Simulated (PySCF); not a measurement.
**SiH₃F: geometry relaxation**

The run: geometry relaxation of SiH₃F, SMILES F[SiH3]. Method and program: PBE0/def2-TZVP, RKS, dispersion D4 (PySCF 2.14.0).

The atoms were displaced at random from an optimised geometry.

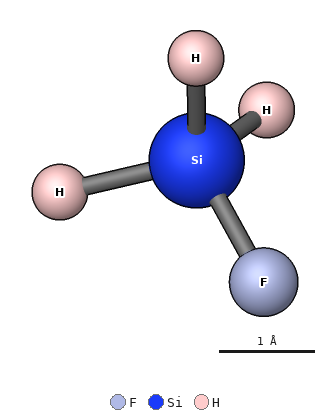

The input geometry (ball-and-stick view, seen at a tilt). Bond lengths as drawn: F–Si 1.57 Å and H–Si 1.48 to 1.57 Å.

The input (calc.py):
```python
from pyscf import gto, dft
from pyscf.geomopt.geometric_solver import kernel as optimise

molecule = gto.M(
    atom='input.xyz',
    spin=0,
    verbose=3,
    charge=0,
    basis='def2-tzvp',
    max_memory=1860,
)

mf = dft.RKS(molecule, xc='pbe0')
mf = mf.density_fit(auxbasis='def2-universal-jkfit')
mf.disp = 'd4'
mf.conv_tol = 1e-09
mf.max_cycle = 100
mf.grids.level = 4
converged, mol_eq = optimise(mf, maxsteps=100)
print('converged:', converged)
print(mol_eq.tostring())

mf.reset(mol_eq)
molecule = mol_eq
mf.kernel()
e_tot = mf.e_tot
print('Final energy', e_tot)
```

File input.xyz:
```
5

F     -1.296584     0.136727     0.840003
Si     0.007417    -0.070510    -0.014488
H     -0.362629    -0.253615    -1.488419
H      0.776088    -1.245229     0.463464
H      0.874545     1.230045     0.150116
```

Run on 1 thread of Arm Neoverse V1, 24 GiB of memory available, shared host.

Launch command:
```bash
OMP_NUM_THREADS=1 python calc.py
```

The program's output:
```
#|     Arguments passed to driver run_optimizer():      |#
customengine              <pyscf.geomopt.geometric_solver.PySCFEngine object>
maxiter                   100
----------------------------------------------------------
Custom engine selected.
Bonds will be generated from interatomic distances less than 1.20 times sum of covalent radii
15 internal coordinates being used (instead of 15 Cartesians)
Internal coordinate system (atoms numbered from 1):
Distance 1-2
Distance 2-3
Distance 2-4
Distance 2-5
Angle 1-2-3
Angle 1-2-4
Angle 1-2-5
Angle 3-2-4
Angle 3-2-5
Angle 4-2-5
Translation-X 1-5
Translation-Y 1-5
Translation-Z 1-5
Rotation-A 1-5
Rotation-B 1-5
Rotation-C 1-5
<class 'geometric.internal.Distance'> : 4
<class 'geometric.internal.Angle'> : 6
<class 'geometric.internal.TranslationX'> : 1
<class 'geometric.internal.TranslationY'> : 1
<class 'geometric.internal.TranslationZ'> : 1
<class 'geometric.internal.RotationA'> : 1
<class 'geometric.internal.RotationB'> : 1
<class 'geometric.internal.RotationC'> : 1
> ===== Optimization Info: ====
> Job type: Energy minimization
> Maximum number of optimization cycles: 100
> Initial / maximum trust radius (Angstrom): 0.100 / 0.300
> Convergence Criteria:
> Will converge when all 5 criteria are reached:
>  |Delta-E| < 1.00e-06
>  RMS-Grad  < 3.00e-04
>  Max-Grad  < 4.50e-04
>  RMS-Disp  < 1.20e-03
>  Max-Disp  < 1.80e-03
> === End Optimization Info ===

Geometry optimization cycle 1
Cartesian coordinates (Angstrom)
 Atom        New coordinates             dX        dY        dZ
   F  -1.296584   0.136727   0.840003    0.000000  0.000000  0.000000
  Si   0.007417  -0.070510  -0.014488    0.000000  0.000000  0.000000
   H  -0.362629  -0.253615  -1.488419    0.000000  0.000000  0.000000
   H   0.776088  -1.245229   0.463464   -0.000000  0.000000  0.000000
   H   0.874545   1.230045   0.150116    0.000000  0.000000  0.000000

WARN: Mole.unit (angstrom) is changed to Bohr

converged SCF energy = -391.015983143284
--------------- DFRKS_Scanner gradients ---------------
         x                y                z
0 F     0.0144216605     0.0006698180    -0.0089394479
1 Si    -0.0279741237    -0.0208584744     0.0223984151
2 H    -0.0023717361    -0.0015222012    -0.0153811132
3 H     0.0022654826     0.0000759798    -0.0011859009
4 H     0.0136689234     0.0216476193     0.0031129646
----------------------------------------------
cycle 1: E = -391.015983143  dE = -391.016  norm(grad) = 0.0540729
Step    0 : Gradient = 2.418e-02/4.146e-02 (rms/max) Energy = -391.0159831433
Hessian Eigenvalues: 5.00000e-02 5.00000e-02 5.00000e-02 ... 1.60000e-01 1.76328e-01 5.68718e-01

Geometry optimization cycle 2
Cartesian coordinates (Angstrom)
 Atom        New coordinates             dX        dY        dZ
   F  -1.296737   0.128138   0.833000   -0.000153 -0.008589 -0.007003
  Si   0.027219  -0.044590  -0.027244    0.019802  0.025920 -0.012756
   H  -0.348090  -0.231740  -1.444284    0.014539  0.021875  0.044135
   H   0.770438  -1.227832   0.462967   -0.005650  0.017397 -0.000497
   H   0.845467   1.172768   0.125977   -0.029078 -0.057277 -0.024139
converged SCF energy = -391.019625556513
--------------- DFRKS_Scanner gradients ---------------
         x                y                z
0 F     0.0062433419    -0.0003826003    -0.0040736956
1 Si    -0.0060441055     0.0019309700     0.0039548481
2 H     0.0009253086     0.0002332476     0.0013930101
3 H     0.0002499171     0.0004934118    -0.0007085876
4 H    -0.0013634169    -0.0022640058    -0.0005270055
----------------------------------------------
cycle 2: E = -391.019625557  dE = -0.00364241  norm(grad) = 0.0110699
Step    1 : Displace = 4.250e-02/6.850e-02 (rms/max) Trust = 1.000e-01 (=) Grad = 4.951e-03/7.477e-03 (rms/max) E (change) = -391.0196255565 (-3.642e-03) Quality = 1.014
Hessian Eigenvalues: 4.99994e-02 5.00000e-02 5.00000e-02 ... 1.69975e-01 1.77088e-01 5.43730e-01

Geometry optimization cycle 3
Cartesian coordinates (Angstrom)
 Atom        New coordinates             dX        dY        dZ
   F  -1.299611   0.123481   0.833876   -0.002874 -0.004657  0.000876
  Si   0.030699  -0.044159  -0.030450    0.003480  0.000432 -0.003206
   H  -0.352120  -0.233253  -1.449370   -0.004030 -0.001514 -0.005085
   H   0.767656  -1.230079   0.466913   -0.002783 -0.002247  0.003946
   H   0.851104   1.180182   0.127494    0.005637  0.007414  0.001517
converged SCF energy = -391.019734962539
--------------- DFRKS_Scanner gradients ---------------
         x                y                z
0 F     0.0024086297    -0.0003247903    -0.0015335573
1 Si    -0.0028811175     0.0004910732     0.0017667611
2 H     0.0001749185    -0.0001045723     0.0000310710
3 H     0.0001243259    -0.0000870933    -0.0001510963
4 H     0.0001848429     0.0000341753    -0.0000710174
----------------------------------------------
cycle 3: E = -391.019734963  dE = -0.000109406  norm(grad) = 0.00447783
Step    2 : Displace = 6.533e-03/9.646e-03 (rms/max) Trust = 1.414e-01 (+) Grad = 2.003e-03/3.415e-03 (rms/max) E (change) = -391.0197349625 (-1.094e-04) Quality = 1.235
Hessian Eigenvalues: 4.99369e-02 5.00000e-02 5.00000e-02 ... 1.74525e-01 1.95366e-01 3.91407e-01

Geometry optimization cycle 4
Cartesian coordinates (Angstrom)
 Atom        New coordinates             dX        dY        dZ
   F  -1.301312   0.122985   0.833299   -0.001701 -0.000496 -0.000577
  Si   0.033078  -0.044835  -0.032786    0.002379 -0.000676 -0.002336
   H  -0.352919  -0.232529  -1.451254   -0.000799  0.000724 -0.001885
   H   0.767384  -1.230492   0.468565   -0.000272 -0.000413  0.001652
   H   0.850626   1.180366   0.127499   -0.000478  0.000184  0.000005
converged SCF energy = -391.019749598328
--------------- DFRKS_Scanner gradients ---------------
         x                y                z
0 F     0.0001446695    -0.0000504697    -0.0000538323
1 Si    -0.0000938629     0.0002124894     0.0001172744
2 H    -0.0000392625    -0.0000298614    -0.0000555056
3 H     0.0000138661    -0.0000639725     0.0000363940
4 H    -0.0000142246    -0.0000589675    -0.0000014604
----------------------------------------------
cycle 4: E = -391.019749598  dE = -1.46358e-05  norm(grad) = 0.000329992
Step    3 : Displace = 1.956e-03/3.119e-03 (rms/max) Trust = 2.000e-01 (+) Grad = 1.476e-04/2.602e-04 (rms/max) E (change) = -391.0197495983 (-1.464e-05) Quality = 1.035
Hessian Eigenvalues: 4.94167e-02 5.00000e-02 5.00000e-02 ... 1.74485e-01 1.94956e-01 3.71844e-01

Geometry optimization cycle 5
Cartesian coordinates (Angstrom)
 Atom        New coordinates             dX        dY        dZ
   F  -1.301995   0.122996   0.832310   -0.000682  0.000011 -0.000989
  Si   0.032980  -0.045253  -0.033267   -0.000098 -0.000418 -0.000481
   H  -0.352391  -0.232575  -1.451685    0.000529 -0.000046 -0.000431
   H   0.767332  -1.230554   0.468233   -0.000052 -0.000062 -0.000332
   H   0.850294   1.180357   0.127301   -0.000332 -0.000009 -0.000198
converged SCF energy = -391.019749721185
--------------- DFRKS_Scanner gradients ---------------
         x                y                z
0 F     0.0000021720     0.0000043058     0.0000268992
1 Si     0.0000017785    -0.0000157567    -0.0000140469
2 H    -0.0000127644     0.0000035707     0.0000259954
3 H     0.0000017851    -0.0000008434     0.0000019411
4 H     0.0000175789     0.0000185553     0.0000022152
----------------------------------------------
cycle 5: E = -391.019749721  dE = -1.22856e-07  norm(grad) = 5.20856e-05
```

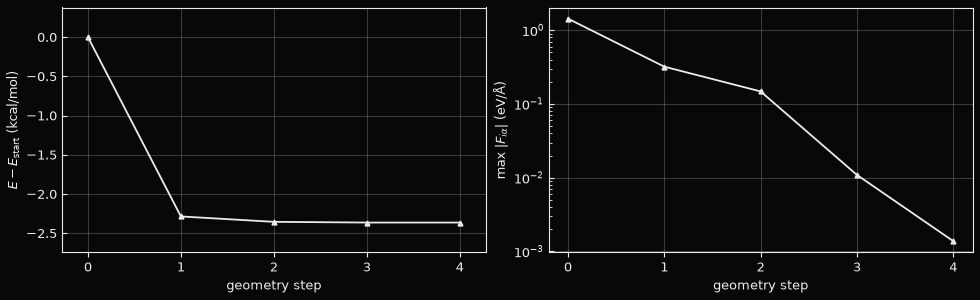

Progress of the relaxation, step by step (steps are counted from 0).

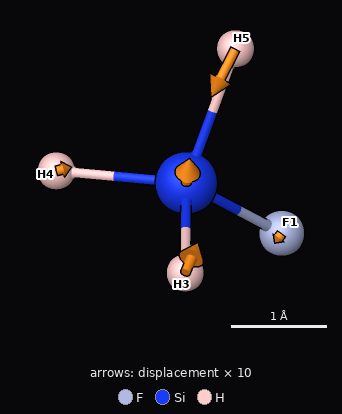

The starting structure with the displacements as orange arrows, magnified 10 times (ball-and-stick view, seen at a tilt). The two geometries are laid on each other by the best rigid fit. The atom that moves furthest after the best rigid fit is H5 (0.059 Å). Largest moves by element: H 0.059 Å, Si 0.040 Å, F 0.014 Å. Distances before and after: Si2–H5 1.572 → 1.482 Å, Si2–H3 1.531 → 1.482 Å, F1–Si2 1.573 → 1.600 Å. Among the angles that change: F1–Si2–H4 111.0° → 108.3°. Over 4 geometry steps the energy falls by 2.36 kcal/mol. The largest force component goes from 1.4 to 0.0014 eV/Å. (Atoms are counted from 1 in the order of the input.)

```
Step    4 : Displace = 2.447e-04/3.163e-04 (rms/max) Trust = 2.828e-01 (+) Grad = 2.329e-05/2.918e-05 (rms/max) E (change) = -391.0197497212 (-1.229e-07) Quality = 0.719
Hessian Eigenvalues: 4.94167e-02 5.00000e-02 5.00000e-02 ... 1.74485e-01 1.94956e-01 3.71844e-01
Converged! =D

converged: True
F          -1.30199465        0.12299586        0.83230975
Si          0.03297981       -0.04525278       -0.03326687
H          -0.35239073       -0.23257503       -1.45168515
H           0.76733177       -1.23055375        0.46823288
H           0.85029435        1.18035738        0.12730117
converged SCF energy = -391.019749721198
Final energy -391.0197497211982
```

Trajectory as extended XYZ (Å, eV, eV/Å), 5 frames, from step=0 to step=4:
```
5
Properties=species:S:1:pos:R:3:forces:R:3 step=0 energy=-10640.08695
F    -1.2966    0.1367    0.8400   -0.7416  -0.0344   0.4597
Si    0.0074   -0.0705   -0.0145    1.4385   1.0726  -1.1518
H    -0.3626   -0.2536   -1.4884    0.1220   0.0783   0.7909
H     0.7761   -1.2452    0.4635   -0.1165  -0.0039   0.0610
H     0.8745    1.2300    0.1501   -0.7029  -1.1132  -0.1601
5
Properties=species:S:1:pos:R:3:forces:R:3 step=1 energy=-10640.18606
F    -1.2967    0.1281    0.8330   -0.3210   0.0197   0.2095
Si    0.0272   -0.0446   -0.0272    0.3108  -0.0993  -0.2034
H    -0.3481   -0.2317   -1.4443   -0.0476  -0.0120  -0.0716
H     0.7704   -1.2278    0.4630   -0.0129  -0.0254   0.0364
H     0.8455    1.1728    0.1260    0.0701   0.1164   0.0271
5
Properties=species:S:1:pos:R:3:forces:R:3 step=2 energy=-10640.18904
F    -1.2996    0.1235    0.8339   -0.1239   0.0167   0.0789
Si    0.0307   -0.0442   -0.0305    0.1482  -0.0253  -0.0909
H    -0.3521   -0.2333   -1.4494   -0.0090   0.0054  -0.0016
H     0.7677   -1.2301    0.4669   -0.0064   0.0045   0.0078
H     0.8511    1.1802    0.1275   -0.0095  -0.0018   0.0037
5
Properties=species:S:1:pos:R:3:forces:R:3 step=3 energy=-10640.18944
F    -1.3013    0.1230    0.8333   -0.0074   0.0026   0.0028
Si    0.0331   -0.0448   -0.0328    0.0048  -0.0109  -0.0060
H    -0.3529   -0.2325   -1.4513    0.0020   0.0015   0.0029
H     0.7674   -1.2305    0.4686   -0.0007   0.0033  -0.0019
H     0.8506    1.1804    0.1275    0.0007   0.0030   0.0001
5
Properties=species:S:1:pos:R:3:forces:R:3 step=4 energy=-10640.18944
F    -1.3020    0.1230    0.8323   -0.0001  -0.0002  -0.0014
Si    0.0330   -0.0453   -0.0333   -0.0001   0.0008   0.0007
H    -0.3524   -0.2326   -1.4517    0.0007  -0.0002  -0.0013
H     0.7673   -1.2306    0.4682   -0.0001   0.0000  -0.0001
H     0.8503    1.1804    0.1273   -0.0009  -0.0010  -0.0001
```

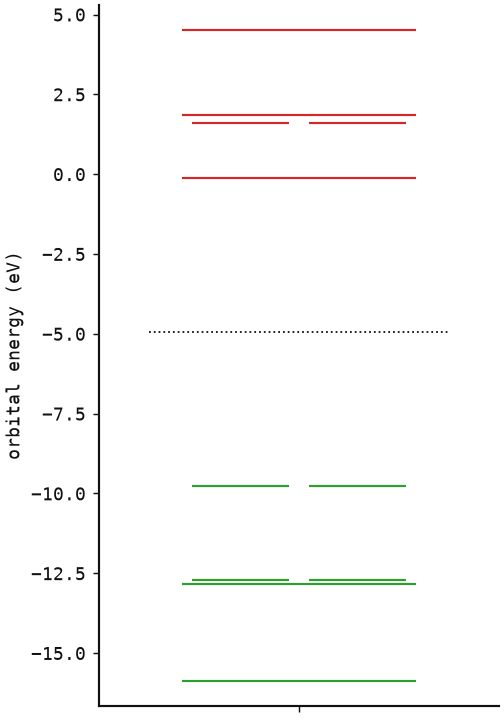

Orbital energies near the frontier; the dotted line parts filled from empty levels, and levels within 0.02 eV of each other stand side by side. Highest filled −9.77 eV, lowest empty −0.12 eV, 9.65 eV apart.

Results in brief:

| quantity | value |
| --- | --- |
| outcome | converged |
| total energy | −391.019750 hartree |
| dispersion energy | −0.001413 hartree |
| basis functions | 86 |
| HOMO | −9.77 eV |
| LUMO | −0.12 eV |
| dipole moment | 1.27 D |
| wall time | 35 s |
| peak memory | 0.83 GiB |
